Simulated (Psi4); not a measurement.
# GaH₂SCl₃: property calculation

System: GaH₂SCl₃.
Method: PBE0/def2-TZVPP, RKS, dispersion D4 (Psi4 1.11).

The geometry was optimised with PBE0/def2-TZVP.

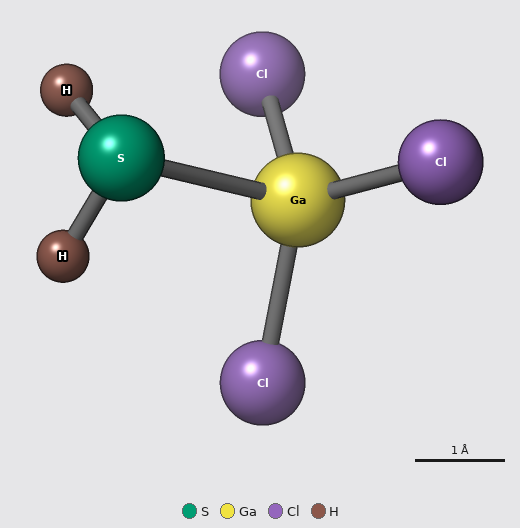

*The structure as given in the input (ball-and-stick view, seen at a tilt). Sticks mark near contacts.*

Bond lengths as drawn: Cl–Ga 2.14 to 2.15 Å, Ga–S 2.54 Å and H–S 1.35 Å.

Input file (cl3gah2s.dat):
```
memory 3300 MB

molecule mol {
  0 1
  S
  Ga 1 R2
  Cl 2 R3 1 A3
  Cl 2 R4 3 A4 1 D4
  Cl 2 R5 3 A5 1 D5
  H 1 R6 2 A6 3 D6
  H 1 R7 6 A7 2 D7

  R2 = 2.537279
  R3 = 2.139434
  A3 = 100.81198
  R4 = 2.150135
  A4 = 117.52351
  D4 = -106.28293
  R5 = 2.150335
  A5 = 117.50952
  D5 = 106.30946
  R6 = 1.345311
  A6 = 93.73842
  D6 = -135.42178
  R7 = 1.345361
  A7 = 93.08637
  D7 = 94.02984
  symmetry c1
}

set reference rks
set scf_type df
set dft_radial_points 99
set dft_spherical_points 590

result, w = energy('pbe0-d4/def2-TZVPP', return_wfn=True)
oeprop(w, 'DIPOLE', 'MULLIKEN_CHARGES', 'LOWDIN_CHARGES', 'WIBERG_LOWDIN_INDICES', title='PBE0-D4')
```

Hardware: 2 threads of Intel Xeon @ 2.50GHz (Skylake/Cascade Lake), 189 GiB of memory available, shared host.

Launched with:
```bash
psi4 -n 2 cl3gah2s.dat cl3gah2s.out
```

The program's output:
```
Psi4 1.11 release

   => Loading Basis Set <=

    Name: DEF2-TZVPP
    Role: ORBITAL
    Keyword: BASIS

   => PBE0-D4(BJ,EEQ)ATM: Empirical Dispersion <=

        a1 =       0.400856
        a2 =       5.029288
       alp =      16.000000
        s6 =       1.000000
        s8 =       1.200655
        s9 =       1.000000
        ga =       3.000000
        gc =       2.000000
        wf =       6.000000

         ---------------------------------------------------------
                                   SCF
                              RKS Reference
                        2 Threads,   3147 MiB Core
         ---------------------------------------------------------

  ==> Geometry <==

    Molecular point group: c1
    Full point group: C1

    Geometry (in Angstrom), charge = 0, multiplicity = 1:

       Center              X                  Y                   Z               Mass
    ------------   -----------------  -----------------  -----------------  -----------------
         S            0.000352737109    -0.017487079692    -2.303162747074    31.972071174400
         GA           0.000352737109    -0.017487079692     0.234116252926    68.925573500000
         CL           0.000352737109    -2.118941953471     0.635445611218    34.968852682000
         CL           1.830654907678     1.058767562443     0.572864578265    34.968852682000
         CL          -1.830104727357     1.058582045022     0.573882822564    34.968852682000
         H            0.942593517559     0.938729350510    -2.390878976993     1.007825032230
         H           -1.009236365246     0.867226651607    -2.392648379310     1.007825032230

  Running in c1 symmetry.

  Rotational constants: A =      0.03707  B =      0.03672  C =      0.03536 [cm^-1]
  Rotational constants: A =   1111.18755  B =   1100.83202  C =   1060.05853 [MHz]
  Nuclear repulsion =  777.028797074723457

  Charge       = 0
  Multiplicity = 1
  Electrons    = 100
  Nalpha       = 50
  Nbeta        = 50

  ==> Algorithm <==

  SCF Algorithm Type is DF.
  DIIS enabled.
  MOM disabled.
  Fractional occupation disabled.
  Guess Type is SAD.
  Energy threshold   = 1.00e-06
  Density threshold  = 1.00e-06
  Integral threshold = 1.00e-12

  ==> Primary Basis <==

  Basis Set: DEF2-TZVPP
    Blend: DEF2-TZVPP
    Number of shells: 84
    Number of basis functions: 244
    Number of Cartesian functions: 277
    Spherical Harmonics?: true
    Max angular momentum: 3

  ==> DFT Potential <==

   => LibXC <=

    Version 7.1.2

   => Composite Functional: PBE0-D4BJEEQATM <=

    PBE0-d4bjeeqatm Hyb-GGA Exchange-Correlation Functional

    Deriv               =              1
    GGA                 =           TRUE
    Meta                =          FALSE

    Exchange Hybrid     =           TRUE
    MP2 Hybrid          =          FALSE

   => Exchange Functionals <=

    0.7500   Perdew, Burke & Ernzerhof

   => Exact (HF) Exchange <=

    0.2500               HF

   => Correlation Functionals <=

    1.0000   Perdew, Burke & Ernzerhof

   => LibXC Density Thresholds  <==

    XC_HYB_GGA_XC_PBEH:  1.00E-15

   => Molecular Quadrature <=

    Radial Scheme          =       TREUTLER
    Pruning Scheme         =           NONE
    Nuclear Scheme         =       TREUTLER

    Blocking Scheme        =         OCTREE
    BS radius alpha        =              1
    Pruning alpha          =              1
    Radial Points          =             99
    Spherical Points       =            590
    Total Points           =         383297
    Total Blocks           =           2859
    Max Points             =            256
    Max Functions          =            209
    Weights Tolerance      =       1.00E-15

   => Loading Basis Set <=

    Name: (DEF2-TZVPP AUX)
    Role: JKFIT
    Keyword: DF_BASIS_SCF

  ==> Integral Setup <==

  DFHelper Memory: AOs need 0.337 GiB; user supplied 0.774 GiB.
  SCF_SUBTYPE=INCORE selected. In-core MEM_DF algorithm will be used.
  Using in-core AOs.

  ==> MemDFJK: Density-Fitted J/K Matrices <==

    J tasked:                   Yes
    K tasked:                   Yes
    wK tasked:                   No
    Memory [MiB]:               792
    Algorithm:                 Core
    Schwarz Cutoff:           1E-12
    Mask sparsity (%):      12.3354
    Fitting Condition:        1E-10

   => Auxiliary Basis Set <=

  Basis Set: (DEF2-TZVPP AUX)
    Blend: DEF2-UNIVERSAL-JKFIT
    Number of shells: 224
    Number of basis functions: 814
    Number of Cartesian functions: 1031
    Spherical Harmonics?: true
    Max angular momentum: 5

  Cached 100.0% of DFT collocation blocks in 1.531 [GiB].

  Minimum eigenvalue in the overlap matrix is 2.8421152865E-03.
  Reciprocal condition number of the overlap matrix is 5.3701814907E-04.
    Using symmetric orthogonalization.

  ==> Pre-Iterations <==

  SCF Guess: Superposition of Atomic Densities via on-the-fly atomic UHF (no occupation information).

   -------------------------
    Irrep   Nso     Nmo
   -------------------------
     A        244     244
   -------------------------
    Total     244     244
   -------------------------

  ==> Iterations <==

                           Total Energy        Delta E     RMS |[F,P]|

   @DF-RKS iter SAD: -3700.95624624878110   -3.70096e+03   0.00000e+00
   @DF-RKS iter   1: -3702.01678325232888   -1.06054e+00   1.40016e-02 ADIIS/DIIS
   @DF-RKS iter   2: -3641.23645959484747    6.07803e+01   4.12518e-02 ADIIS/DIIS
   @DF-RKS iter   3: -3703.92664487636102   -6.26902e+01   2.99080e-03 ADIIS/DIIS
   @DF-RKS iter   4: -3704.09700463581021   -1.70360e-01   2.32752e-03 ADIIS/DIIS
   @DF-RKS iter   5: -3704.24976217056019   -1.52758e-01   6.19865e-04 ADIIS/DIIS
   @DF-RKS iter   6: -3704.25482304522893   -5.06087e-03   1.27818e-04 ADIIS/DIIS
   @DF-RKS iter   7: -3704.25517301683612   -3.49972e-04   4.65667e-05 DIIS
   @DF-RKS iter   8: -3704.25523292228081   -5.99054e-05   1.05592e-05 DIIS
   @DF-RKS iter   9: -3704.25523523030415   -2.30802e-06   2.52172e-06 DIIS
   @DF-RKS iter  10: -3704.25523534934882   -1.19045e-07   6.02436e-07 DIIS
  Energy and wave function converged.

  ==> Post-Iterations <==

   Electrons on quadrature grid:
      Ntotal   =   99.9999957587 ; deviation = -4.241e-06

    Orbital Energies [Eh]
    ---------------------

    Doubly Occupied:

       1A   -372.953064     2A   -101.691701     3A   -101.691665
       4A   -101.689145     5A    -89.113239     6A    -46.095060
       7A    -40.809321     8A    -40.807009     9A    -40.806902
      10A     -9.518440    11A     -9.518401    12A     -9.515868
      13A     -8.093723    14A     -7.250052    15A     -7.250014
      16A     -7.247562    17A     -7.245550    18A     -7.245510
      19A     -7.245198    20A     -7.245162    21A     -7.242893
      22A     -7.242623    23A     -6.029297    24A     -6.026723
      25A     -6.023018    26A     -5.611926    27A     -3.882066
      28A     -3.877278    29A     -3.877061    30A     -0.916292
      31A     -0.915569    32A     -0.915479    33A     -0.905942
      34A     -0.905848    35A     -0.852331    36A     -0.827581
      37A     -0.813998    38A     -0.812330    39A     -0.530706
      40A     -0.496055    41A     -0.454101    42A     -0.394845
      43A     -0.392019    44A     -0.387848    45A     -0.338678
      46A     -0.338416    47A     -0.333376    48A     -0.332077
      49A     -0.331900    50A     -0.323664

    Virtual:

      51A     -0.043131    52A     -0.040300    53A     -0.019020
      54A      0.013195    55A      0.059190    56A      0.062836
      57A      0.136706    58A      0.146050    59A      0.152015
      60A      0.159413    61A      0.166455    62A      0.168573
      63A      0.186221    64A      0.200716    65A      0.207587
      66A      0.250384    67A      0.259635    68A      0.266669
      69A      0.282052    70A      0.307461    71A      0.314848
      72A      0.325695    73A      0.351866    74A      0.358019
      75A      0.361533    76A      0.368583    77A      0.373134
      78A      0.387965    79A      0.391676    80A      0.415411
      81A      0.430571    82A      0.430957    83A      0.434229
      84A      0.461372    85A      0.469138    86A      0.504691
      87A      0.524148    88A      0.524857    89A      0.555612
      90A      0.570540    91A      0.596766    92A      0.600595
      93A      0.616812    94A      0.625929    95A      0.630639
      96A      0.640271    97A      0.642180    98A      0.741827
      99A      0.754721   100A      0.767839   101A      0.787468
     102A      0.805106   103A      0.825622   104A      0.866455
     105A      0.907862   106A      0.911435   107A      0.957609
     108A      0.981179   109A      0.998415   110A      1.054497
     111A      1.055406   112A      1.084062   113A      1.111012
     114A      1.124195   115A      1.141798   116A      1.158644
     117A      1.185502   118A      1.195919   119A      1.217067
     120A      1.242194   121A      1.251641   122A      1.417204
     123A      1.507637   124A      1.545152   125A      1.580693
     126A      1.587395   127A      1.599028   128A      1.708177
     129A      1.721023   130A      1.747236   131A      1.760036
     132A      1.767544   133A      1.776874   134A      1.783842
     135A      1.786272   136A      1.794601   137A      1.803085
     138A      1.854851   139A      1.856612   140A      1.863275
     141A      1.880767   142A      1.881554   143A      1.919028
     144A      1.942524   145A      1.944098   146A      1.946503
     147A      1.978809   148A      1.980171   149A      1.993517
     150A      2.080934   151A      2.099240   152A      2.099576
     153A      2.100042   154A      2.100641   155A      2.102800
     156A      2.105630   157A      2.105998   158A      2.106255
     159A      2.185409   160A      2.186368   161A      2.187001
     162A      2.202524   163A      2.223305   164A      2.231904
     165A      2.235964   166A      2.255300   167A      2.263134
     168A      2.267791   169A      2.271281   170A      2.279580
     171A      2.282554   172A      2.294048   173A      2.304585
     174A      2.318988   175A      2.329249   176A      2.343473
     177A      2.446208   178A      2.572947   179A      2.577615
     180A      2.597132   181A      2.601133   182A      2.621773
     183A      2.667769   184A      2.669126   185A      2.720578
     186A      2.725504   187A      2.860656   188A      2.871440
     189A      3.137755   190A      3.198367   191A      3.200571
     192A      3.348004   193A      3.579579   194A      3.598345
     195A      3.637211   196A      3.682199   197A      3.844025
     198A      3.921870   199A      3.924902   200A      4.002766
     201A      4.054310   202A      4.101675   203A      4.203878
     204A      4.259800   205A      4.269543   206A      4.460701
     207A      4.664209   208A      5.283128   209A      6.774090
     210A      6.774478   211A      6.796331   212A      6.997202
     213A      7.576467   214A      8.073204   215A      8.081674
     216A      8.081999   217A      8.095393   218A      8.098191
     219A      8.121791   220A      8.134382   221A      8.173865
     222A      8.191058   223A      8.194068   224A      8.214209
     225A      8.225867   226A      8.227160   227A      8.268565
     228A      8.273538   229A      8.995564   230A      9.161234
     231A      9.254446   232A     10.779117   233A     10.786954
     234A     10.789760   235A     10.795721   236A     10.814093
     237A     10.818474   238A     11.033869   239A     11.149633
     240A     11.152852   241A     20.649538   242A     24.912422
     243A     24.913366   244A     25.080350

    Final Occupation by Irrep:
              A
    DOCC [    50 ]
    NA   [    50 ]
    NB   [    50 ]

  @DF-RKS Final Energy: -3704.25523534934882

   => Energetics <=

    Nuclear Repulsion Energy =            777.0287970747234567
    One-Electron Energy =               -6693.2355233850648801
    Two-Electron Energy =                2352.0343989195562244
    DFT Exchange-Correlation Energy =    -140.0734031290340624
    Empirical Dispersion Energy =          -0.0095048295292764
    VV10 Nonlocal Energy =                  0.0000000000000000
    Total Energy =                      -3704.2552353493488226

Computation Completed

Properties will be evaluated at   0.000000,   0.000000,   0.000000 [a0]

Properties computed using the SCF density matrix

 Multipole Moments:

 ------------------------------------------------------------------------------------
     Multipole            Electronic (a.u.)      Nuclear  (a.u.)        Total (a.u.)
 ------------------------------------------------------------------------------------

 L = 1.  Multiply by 2.5417464519 to convert [e a0] to [Debye]
 Dipole X            :          0.0484191           -0.0656011           -0.0171820
 Dipole Y            :         -1.3784275            1.8084554            0.4300279
 Dipole Z            :          5.8719950           -7.7086582           -1.8366633
 Magnitude           :                                                    1.8864122

 ------------------------------------------------------------------------------------

	total time  =         37 seconds =       0.62 minutes

Properties will be evaluated at   0.000000,   0.000000,   0.000000 [a0]

Properties computed using the PBE0-D4 density matrix

 Multipole Moments:

 ------------------------------------------------------------------------------------
     Multipole            Electronic (a.u.)      Nuclear  (a.u.)        Total (a.u.)
 ------------------------------------------------------------------------------------

 L = 1.  Multiply by 2.5417464519 to convert [e a0] to [Debye]
 Dipole X            :          0.0484191           -0.0656011           -0.0171820
 Dipole Y            :         -1.3784275            1.8084554            0.4300279
 Dipole Z            :          5.8719950           -7.7086582           -1.8366633
 Magnitude           :                                                    1.8864122

 ------------------------------------------------------------------------------------
  Mulliken Charges: (a.u.)
   Center  Symbol    Alpha    Beta     Spin     Total
       1     S     8.02646  8.02646  0.00000 -0.05293
       2    GA    15.19956 15.19956  0.00000  0.60088
       3    CL     8.63970  8.63970  0.00000 -0.27939
       4    CL     8.64680  8.64680  0.00000 -0.29360
       5    CL     8.64672  8.64672  0.00000 -0.29345
       6     H     0.42039  0.42039  0.00000  0.15922
       7     H     0.42036  0.42036  0.00000  0.15927

   Total alpha = 50.00000, Total beta = 50.00000, Total charge =  0.00000

  Lowdin Charges: (a.u.)
   Center  Symbol    Alpha    Beta     Spin     Total
       1     S     7.65645  7.65645  0.00000  0.68711
       2    GA    16.00032 16.00032  0.00000 -1.00064
       3    CL     8.41100  8.41100  0.00000  0.17800
       4    CL     8.41932  8.41932  0.00000  0.16135
       5    CL     8.41948  8.41948  0.00000  0.16103
       6     H     0.54667  0.54667  0.00000 -0.09334
       7     H     0.54676  0.54676  0.00000 -0.09352

  Total alpha = 50.00000, Total beta = 50.00000, Total charge =  0.00000

  Wiberg Bond Indices using Orthogonal Lowdin Orbitals:

  Irrep: 1 Size: 7 x 7

                 1                   2                   3                   4                   5

    1     0.00000000000000     0.77174382827472     0.04203126115990     0.04914452355686     0.04945692175858
    2     0.77174382827472     0.00000000000000     1.81421162726503     1.77850007244102     1.77759270055633
    3     0.04203126115990     1.81421162726503     0.00000000000000     0.04923892240472     0.04928145155738
    4     0.04914452355686     1.77850007244102     0.04923892240472     0.00000000000000     0.04881283161855
    5     0.04945692175858     1.77759270055633     0.04928145155738     0.04881283161855     0.00000000000000
    6     1.16688770559129     0.07035443019309     0.00467235872648     0.01492227965784     0.00450996668973
    7     1.16677732719475     0.07028460649932     0.00445038873523     0.00465325638616     0.01547331720221

                 6                   7

    1     1.16688770559129     1.16677732719475
    2     0.07035443019309     0.07028460649932
    3     0.00467235872648     0.00445038873523
    4     0.01492227965784     0.00465325638616
    5     0.00450996668973     0.01547331720221
    6     0.00000000000000     0.08608765695366
    7     0.08608765695366     0.00000000000000

  Atomic Valences:

 #  #
 Irrep: 1
      1:    3.246041567536102
      2:    6.282687265229502
      3:    1.963886009848743
      4:    1.945271886065150
      5:    1.945127189382791
      6:    1.347434397812086
      7:    1.347726552971342

    Psi4 run time: 0:00:37.51
```

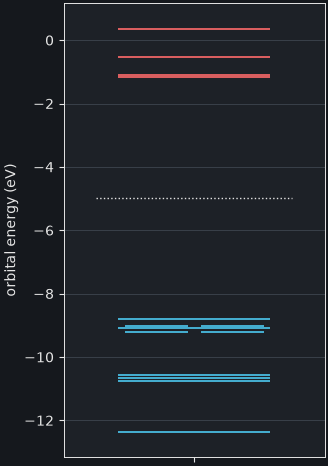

*Orbital energies near the frontier; the dotted line parts filled from empty levels, and levels within 0.02 eV of each other stand side by side.*

Highest filled −8.81 eV, lowest empty −1.17 eV, 7.64 eV apart.

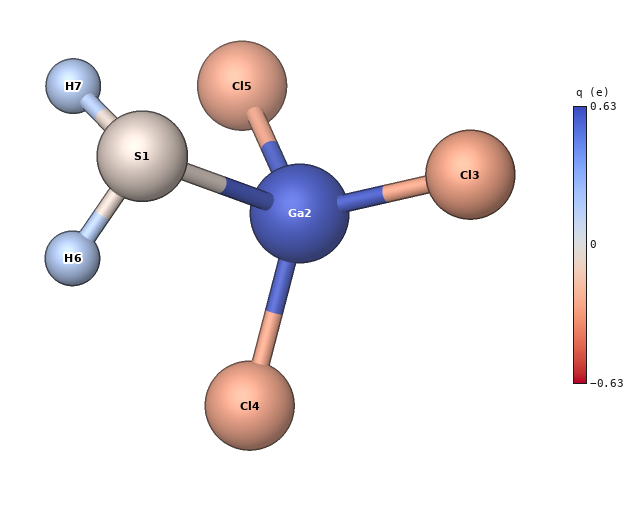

*Mulliken charges, as the colour of each atom (ball-and-stick view, seen at a tilt; atoms are numbered from 1 in the order of the input).*

By element: S −0.05, Ga +0.60, Cl −0.29 to −0.28 and H +0.16 e.

Summary:

| quantity | value |
| --- | --- |
| outcome | converged |
| total energy | −3704.255235 hartree |
| dispersion energy | −0.009505 hartree |
| basis functions | 244 |
| HOMO | −8.81 eV |
| LUMO | −1.17 eV |
| dipole moment | 4.79 D |
| wall time | 41 s (CPU time 1.7 min) |
| peak memory | 2.2 GiB |
